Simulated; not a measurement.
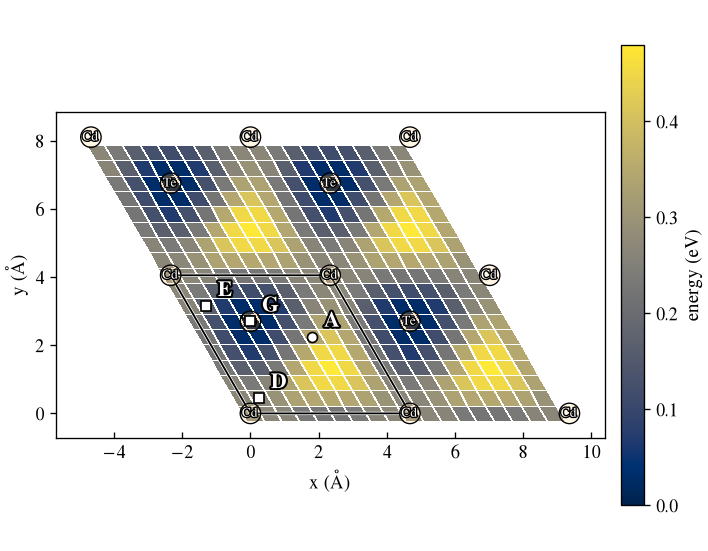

Si on a two-dimensional sheet of CdTe of the honeycomb type (2 atoms of substrate and one adsorbate in a 1 × 1 cell). Si is moved over the surface cell at a fixed height above a rigid substrate; the origin of the map has the adsorbate above Cd1; the height is held at 2.80 Å. Places are given modulo a cell vector. The map is drawn in real space over the plane of the surface. The scan uses a 9 × 9 grid; 19 points were computed and 62 follow by symmetry. Energies are in eV, from the lowest grid point. Energies and slopes of some neighbouring points disagree (a jump in structure or state, or too coarse a mesh). The magnetic moment jumps between some neighbouring points. With one adsorbate in each 1 × 1 cell, its nearest image is 4.7 Å away, so neighbouring adsorbates interact. At a fixed height the lowest place need not be the adsorption site. Theory: DFT PBE+D3(BJ), scalar-relativistic, plane waves, PAW. Settings: cutoff 420 eV, k-mesh 6×6×1, gaussian smearing 0.05 eV, spin-polarised.

Drawn: one coloured cell a grid point, labelled circles for the atoms of the top layer, the outline of one cell of the 2 × 2 shown, lettered points.

Is G the lowest point of the computed grid?

Yes. G, at the top site over a surface Te atom, (3/9, 6/9) of the cell vectors, has the lowest energy of the grid.

Rank the lettered points by energy, lowest first.

G (0.000 eV), E (0.166 eV), D (0.270 eV), A (0.344 eV).

PAW datasets: the set soft_1.

A run of the calculation behind this (3 atoms in its input) took 28 min of wall time on one thread of Intel Xeon Platinum 8175M (Skylake/Cascade Lake). Command: `dft run input.yaml --threads 1 --pin off --max-ram 3072MiB --backend cpu --events-out ev --progress --plain --runs-dir out`. The host was shared with other jobs. The program was a development build.
